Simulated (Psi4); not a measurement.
# O3: energy and gradient calculation

O3, computed with B3LYP/cc-pVDZ, RKS (Psi4 1.11).

The geometry comes from this level: PBE0-D4/def2-TZVP.

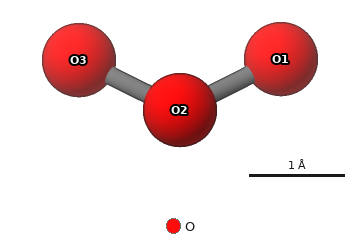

Fig. 1: The structure as given in the input (ball-and-stick view, seen at a tilt; atoms are numbered from 1 in the order of the input). Bond lengths as drawn: O–O 1.24 Å.

**Key numbers**

| quantity | value |
| --- | --- |
| outcome | converged |
| total energy | −225.424979 hartree |
| basis functions | 42 |
| largest force | 1.379 eV/Å |
| HOMO | −8.90 eV |
| LUMO | −4.69 eV |
| dipole moment | 0.63 D |
| hardware | 1 thread of Intel Xeon (Granite Rapids), 16 GiB of memory available, shared host |
| wall time | 3.9 s |
| peak memory | 0.28 GiB |

**The input (o3.inp)**
```
memory 1600 mb

molecule {
  0 1
  O      0.848700    -0.535900     0.409500
  O     -0.228900    -0.317600    -0.159400
  O     -0.619800     0.853500    -0.250100
  symmetry c1
}

set {
  basis              cc-pVDZ
  scf_type           df
  damping_percentage 30
}

e_tot, wfn = gradient("b3lyp", return_wfn=True)
print_variables()
```

Launched with:
```bash
psi4 -n 1 o3.inp o3.out
```

**The program's output**
```
Psi4 1.11 release

gradient() will perform analytic gradient computation.

   => Loading Basis Set <=

    Name: CC-PVDZ
    Role: ORBITAL
    Keyword: BASIS

         ---------------------------------------------------------
                                   SCF
                              RKS Reference
                        1 Threads,   1525 MiB Core
         ---------------------------------------------------------

  ==> Geometry <==

    Molecular point group: c1
    Full point group: Cs

    Geometry (in Angstrom), charge = 0, multiplicity = 1:

       Center              X                  Y                   Z               Mass
    ------------   -----------------  -----------------  -----------------  -----------------
         O            0.941013495675    -0.538204748174     0.000000000000    15.994914619570
         O           -0.277369937099    -0.318965904124    -0.000000000000    15.994914619570
         O           -0.663643558576     0.857170652298     0.000000000000    15.994914619570

  Running in c1 symmetry.

  Rotational constants: A =      3.93245  B =      0.46614  C =      0.41674 [cm^-1]
  Rotational constants: A = 117891.98564  B =  13974.45955  C =  12493.52542 [MHz]
  Nuclear repulsion =   70.641648328371076

  Charge       = 0
  Multiplicity = 1
  Electrons    = 24
  Nalpha       = 12
  Nbeta        = 12

  ==> Algorithm <==

  SCF Algorithm Type is DF.
  DIIS enabled.
  MOM disabled.
  Fractional occupation disabled.
  Guess Type is SAD.
  Energy threshold   = 1.00e-08
  Density threshold  = 1.00e-08
  Integral threshold = 1.00e-12

  ==> Primary Basis <==

  Basis Set: CC-PVDZ
    Blend: CC-PVDZ
    Number of shells: 18
    Number of basis functions: 42
    Number of Cartesian functions: 45
    Spherical Harmonics?: true
    Max angular momentum: 2

  ==> DFT Potential <==

   => LibXC <=

    Version 7.1.2

   => Composite Functional: B3LYP <=

    B3LYP Hyb-GGA Exchange-Correlation Functional

    Deriv               =              1
    GGA                 =           TRUE
    Meta                =          FALSE

    Exchange Hybrid     =           TRUE
    MP2 Hybrid          =          FALSE

   => Exchange Functionals <=

    0.0800   Slater exchange
    0.7200         Becke 88

   => Exact (HF) Exchange <=

    0.2000               HF

   => Correlation Functionals <=

    0.1900   Vosko, Wilk & Nusair (VWN5_RPA)
    0.8100   Lee, Yang & Parr

   => LibXC Density Thresholds  <==

    XC_HYB_GGA_XC_B3LYP:  1.00E-15

   => Molecular Quadrature <=

    Radial Scheme          =       TREUTLER
    Pruning Scheme         =           NONE
    Nuclear Scheme         =       TREUTLER

    Blocking Scheme        =         OCTREE
    BS radius alpha        =              1
    Pruning alpha          =              1
    Radial Points          =             75
    Spherical Points       =            302
    Total Points           =          62308
    Total Blocks           =            531
    Max Points             =            254
    Max Functions          =             42
    Weights Tolerance      =       1.00E-15

   => Loading Basis Set <=

    Name: (CC-PVDZ AUX)
    Role: JKFIT
    Keyword: DF_BASIS_SCF

  ==> Integral Setup <==

  DFHelper Memory: AOs need 0.003 GiB; user supplied 1.045 GiB.
  SCF_SUBTYPE=INCORE selected. In-core MEM_DF algorithm will be used.
  Using in-core AOs.

  ==> MemDFJK: Density-Fitted J/K Matrices <==

    J tasked:                   Yes
    K tasked:                   Yes
    wK tasked:                   No
    Memory [MiB]:              1069
    Algorithm:                 Core
    Schwarz Cutoff:           1E-12
    Mask sparsity (%):       0.0000
    Fitting Condition:        1E-10

   => Auxiliary Basis Set <=

  Basis Set: (CC-PVDZ AUX)
    Blend: CC-PVDZ-JKFIT
    Number of shells: 72
    Number of basis functions: 210
    Number of Cartesian functions: 243
    Spherical Harmonics?: true
    Max angular momentum: 3

  Cached 100.0% of DFT collocation blocks in 0.073 [GiB].

  Minimum eigenvalue in the overlap matrix is 1.5654873251E-02.
  Reciprocal condition number of the overlap matrix is 4.8254363900E-03.
    Using symmetric orthogonalization.

  ==> Pre-Iterations <==

  SCF Guess: Superposition of Atomic Densities via on-the-fly atomic UHF (no occupation information).

   -------------------------
    Irrep   Nso     Nmo
   -------------------------
     A         42      42
   -------------------------
    Total      42      42
   -------------------------

  ==> Iterations <==

                           Total Energy        Delta E     RMS |[F,P]|

   @DF-RKS iter SAD:  -225.21410844253919   -2.25214e+02   0.00000e+00
   @DF-RKS iter   1:  -225.28134508366401   -6.72366e-02   1.55269e-02 ADIIS/DIIS
   @DF-RKS iter   2:  -224.89690623150551    3.84439e-01   2.96471e-02 ADIIS/DIIS/DAMP=30%
   @DF-RKS iter   3:  -225.61012021625982   -7.13214e-01   4.04851e-03 ADIIS/DIIS/DAMP=30%
   @DF-RKS iter   4:  -225.33826518169019    2.71855e-01   6.10054e-03 ADIIS/DIIS/DAMP=30%
   @DF-RKS iter   5:  -225.44782581653968   -1.09561e-01   3.48405e-03 ADIIS/DIIS/DAMP=30%
   @DF-RKS iter   6:  -225.42406670983689    2.37591e-02   3.32503e-03 ADIIS/DIIS/DAMP=30%
   @DF-RKS iter   7:  -225.41470380883663    9.36290e-03   3.61453e-03 ADIIS/DIIS/DAMP=30%
   @DF-RKS iter   8:  -225.47558731408114   -6.08835e-02   4.51621e-04 ADIIS/DIIS/DAMP=30%
   @DF-RKS iter   9:  -225.44653935020315    2.90480e-02   1.05095e-03 ADIIS/DIIS/DAMP=30%
   @DF-RKS iter  10:  -225.43580465598387    1.07347e-02   1.91417e-03 ADIIS/DIIS/DAMP=30%
   @DF-RKS iter  11:  -225.41838621507532    1.74184e-02   1.54774e-03 ADIIS/DIIS/DAMP=30%
   @DF-RKS iter  12:  -225.40724473908446    1.11415e-02   1.42893e-03 ADIIS/DIIS/DAMP=30%
   @DF-RKS iter  13:  -225.41147002058912   -4.22528e-03   8.61684e-04 ADIIS/DIIS/DAMP=30%
   @DF-RKS iter  14:  -225.41774753584173   -6.27752e-03   5.93222e-04 ADIIS/DIIS/DAMP=30%
   @DF-RKS iter  15:  -225.41994129468114   -2.19376e-03   3.62725e-04 ADIIS/DIIS/DAMP=30%
   @DF-RKS iter  16:  -225.42198110898354   -2.03981e-03   1.33543e-04 ADIIS/DIIS/DAMP=30%
   @DF-RKS iter  17:  -225.42366202759936   -1.68092e-03   7.21535e-05 DIIS/DAMP=30%
   @DF-RKS iter  18:  -225.42438663639925   -7.24609e-04   4.25937e-05 DIIS/DAMP=30%
   @DF-RKS iter  19:  -225.42455301185294   -1.66375e-04   1.27602e-05 DIIS/DAMP=30%
   @DF-RKS iter  20:  -225.42485423217687   -3.01220e-04   1.35582e-05 DIIS/DAMP=30%
   @DF-RKS iter  21:  -225.42487120684481   -1.69747e-05   3.34284e-06 DIIS/DAMP=30%
   @DF-RKS iter  22:  -225.42493532291320   -6.41161e-05   2.13766e-06 DIIS/DAMP=30%
   @DF-RKS iter  23:  -225.42495079186631   -1.54690e-05   1.26126e-07 DIIS/DAMP=30%
   @DF-RKS iter  24:  -225.42497431893165   -2.35271e-05   2.76211e-07 DIIS/DAMP=30%
   @DF-RKS iter  25:  -225.42497424306254    7.58691e-08   1.30319e-07 DIIS/DAMP=30%
   @DF-RKS iter  26:  -225.42497926059610   -5.01753e-06   9.19446e-09 DIIS/DAMP=30%
   @DF-RKS iter  27:  -225.42497907581594    1.84780e-07   3.61433e-08 DIIS/DAMP=30%
   @DF-RKS iter  28:  -225.42497950505222   -4.29236e-07   4.28328e-09 DIIS/DAMP=30%
   @DF-RKS iter  29:  -225.42497930263718    2.02415e-07   5.82363e-09 DIIS/DAMP=30%
   @DF-RKS iter  30:  -225.42497930267689   -3.97051e-11   2.48176e-09 DIIS/DAMP=30%
  Energy and wave function converged.

  ==> Post-Iterations <==

   Electrons on quadrature grid:
      Ntotal   =   23.9999981156 ; deviation = -1.884e-06

    Orbital Energies [Eh]
    ---------------------

    Doubly Occupied:

       1A    -19.432709     2A    -19.248167     3A    -19.248105
       4A     -1.393108     5A     -1.114309     6A     -0.769693
       7A     -0.611786     8A     -0.596497     9A     -0.588412
      10A     -0.359383    11A     -0.341073    12A     -0.327240

    Virtual:

      13A     -0.172348    14A      0.113234    15A      0.205101
      16A      0.744870    17A      0.783029    18A      0.804911
      19A      0.817494    20A      0.892073    21A      0.919641
      22A      0.932722    23A      0.959273    24A      1.053648
      25A      1.084657    26A      1.609754    27A      1.706275
      28A      1.937838    29A      2.033057    30A      2.110253
      31A      2.470635    32A      2.499675    33A      2.521231
      34A      2.540352    35A      2.574413    36A      2.701626
      37A      2.858544    38A      3.088188    39A      3.269646
      40A      3.326202    41A      3.778908    42A      3.790000

    Final Occupation by Irrep:
              A
    DOCC [    12 ]
    NA   [    12 ]
    NB   [    12 ]

  @DF-RKS Final Energy:  -225.42497930267689

   => Energetics <=

    Nuclear Repulsion Energy =             70.6416483283710761
    One-Electron Energy =                -449.2084374293108340
    Two-Electron Energy =                 173.8417858189021956
    DFT Exchange-Correlation Energy =     -20.6999760206393049
    Empirical Dispersion Energy =           0.0000000000000000
    VV10 Nonlocal Energy =                  0.0000000000000000
    Total Energy =                       -225.4249793026768884

Computation Completed

Properties will be evaluated at   0.000000,   0.000000,   0.000000 [a0]

Properties computed using the SCF density matrix

 Multipole Moments:

 ------------------------------------------------------------------------------------
     Multipole            Electronic (a.u.)      Nuclear  (a.u.)        Total (a.u.)
 ------------------------------------------------------------------------------------

 L = 1.  Multiply by 2.5417464519 to convert [e a0] to [Debye]
 Dipole X            :         -0.1631743            0.0000000           -0.1631743
 Dipole Y            :         -0.1876296            0.0000000           -0.1876296
 Dipole Z            :         -0.0000000            0.0000000           -0.0000000
 Magnitude           :                                                    0.2486579

 ------------------------------------------------------------------------------------

	total time  =          3 seconds =       0.05 minutes

         ------------------------------------------------------------
                                   SCF GRAD
         ------------------------------------------------------------

  ==> Geometry <==

    Molecular point group: c1
    Full point group: Cs

    Geometry (in Angstrom), charge = 0, multiplicity = 1:

       Center              X                  Y                   Z               Mass
    ------------   -----------------  -----------------  -----------------  -----------------
         O            0.941013495675    -0.538204748174     0.000000000000    15.994914619570
         O           -0.277369937099    -0.318965904124    -0.000000000000    15.994914619570
         O           -0.663643558576     0.857170652298     0.000000000000    15.994914619570

  Nuclear repulsion =   70.641648328371076

  ==> Basis Set <==

  Basis Set: CC-PVDZ
    Blend: CC-PVDZ
    Number of shells: 18
    Number of basis functions: 42
    Number of Cartesian functions: 45
    Spherical Harmonics?: true
    Max angular momentum: 2

  ==> DFJKGrad: Density-Fitted SCF Gradients <==

    Gradient:                    1
    J tasked:                  Yes
    K tasked:                  Yes
    wK tasked:                  No
    Integrals threads:           1
    Memory [MiB]:             1144
    Schwarz Cutoff:          1E-12
    Fitting Condition:       1E-10

   => Auxiliary Basis Set <=

  Basis Set: (CC-PVDZ AUX)
    Blend: CC-PVDZ-JKFIT
    Number of shells: 72
    Number of basis functions: 210
    Number of Cartesian functions: 243
    Spherical Harmonics?: true
    Max angular momentum: 3

  ==> DFT Potential <==

   => LibXC <=

    Version 7.1.2

   => Composite Functional: B3LYP <=

    B3LYP Hyb-GGA Exchange-Correlation Functional

    Deriv               =              1
    GGA                 =           TRUE
    Meta                =          FALSE

    Exchange Hybrid     =           TRUE
    MP2 Hybrid          =          FALSE

   => Exchange Functionals <=

    0.0800   Slater exchange
    0.7200         Becke 88

   => Exact (HF) Exchange <=

    0.2000               HF

   => Correlation Functionals <=

    0.1900   Vosko, Wilk & Nusair (VWN5_RPA)
    0.8100   Lee, Yang & Parr

   => LibXC Density Thresholds  <==

    XC_HYB_GGA_XC_B3LYP:  1.00E-15

   => Molecular Quadrature <=

    Radial Scheme          =       TREUTLER
    Pruning Scheme         =           NONE
    Nuclear Scheme         =       TREUTLER

    Blocking Scheme        =         OCTREE
    BS radius alpha        =              1
    Pruning alpha          =              1
    Radial Points          =             75
    Spherical Points       =            302
    Total Points           =          62308
    Total Blocks           =            531
    Max Points             =            254
    Max Functions          =             42
    Weights Tolerance      =       1.00E-15

  -Total Gradient:
     Atom            X                  Y                   Z
    ------   -----------------  -----------------  -----------------
       1       -0.025933561772     0.004784086174    -0.000000000000
       2        0.017592523732     0.020239517482     0.000000000000
       3        0.008340398569    -0.025024337835    -0.000000000000

	total time  =          0 seconds =       0.00 minutes

  Variable Map:
  ----------------------------------------------------------------------------
  "CURRENT ENERGY"              =>    -225.424979302677
  "CURRENT REFERENCE ENERGY"    =>    -225.424979302677
  "DD SOLVATION ENERGY"         =>       0.000000000000
  "DFT FUNCTIONAL TOTAL ENERGY" =>    -225.424979302677
  "DFT TOTAL ENERGY"            =>    -225.424979302677
  "DFT VV10 ENERGY"             =>       0.000000000000
  "DFT XC ENERGY"               =>     -20.699976020639
  "GRID ELECTRONS ALPHA"        =>      11.999999057802
  "GRID ELECTRONS BETA"         =>      11.999999057802
  "GRID ELECTRONS TOTAL"        =>      23.999998115604
  "NUCLEAR REPULSION ENERGY"    =>      70.641648328371
  "ONE-ELECTRON ENERGY"         =>    -449.208437429311
  "PCM POLARIZATION ENERGY"     =>       0.000000000000
  "PE ENERGY"                   =>       0.000000000000
  "SCF ITERATION ENERGY"        =>    -225.424979302677
  "SCF ITERATIONS"              =>      30.000000000000
  "SCF TOTAL ENERGY"            =>    -225.424979302677
  "TWO-ELECTRON ENERGY"         =>     173.841785818902
  "XC GRID RADIAL POINTS"       =>      75.000000000000
  "XC GRID SPHERICAL POINTS"    =>     302.000000000000
  "XC GRID TOTAL POINTS"        =>   62308.000000000000

  Array Variable Map:
  ----------------------------------------------------------------------------
  "CURRENT DIPOLE"              =>      -0.163174316062 ... -0.000000000000 1 by 3
  "CURRENT GRADIENT"            =>      -0.025933561772 ... -0.000000000000 3 by 3
  "DFT TOTAL GRADIENT"          =>      -0.025933561772 ... -0.000000000000 3 by 3
  "SCF DIPOLE"                  =>      -0.163174316062 ... -0.000000000000 1 by 3
  "SCF TOTAL ENERGIES"          =>    -225.214108442539 ... -225.424979302677 1 by 31
  "SCF TOTAL GRADIENT"          =>      -0.025933561772 ... -0.000000000000 3 by 3

    Psi4 run time: 0:00:03.01
```

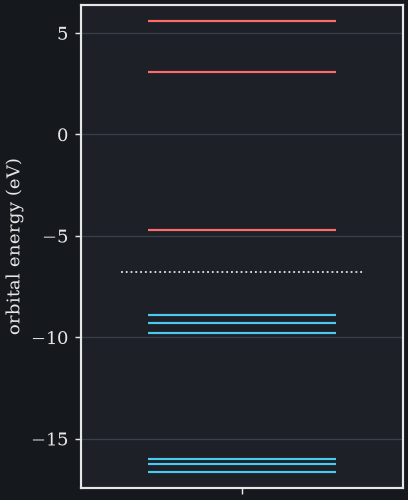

Fig. 2: Orbital energies near the frontier; the dotted line parts filled from empty levels, and levels within 0.02 eV of each other stand side by side. Highest filled −8.90 eV, lowest empty −4.69 eV, 4.21 eV apart.
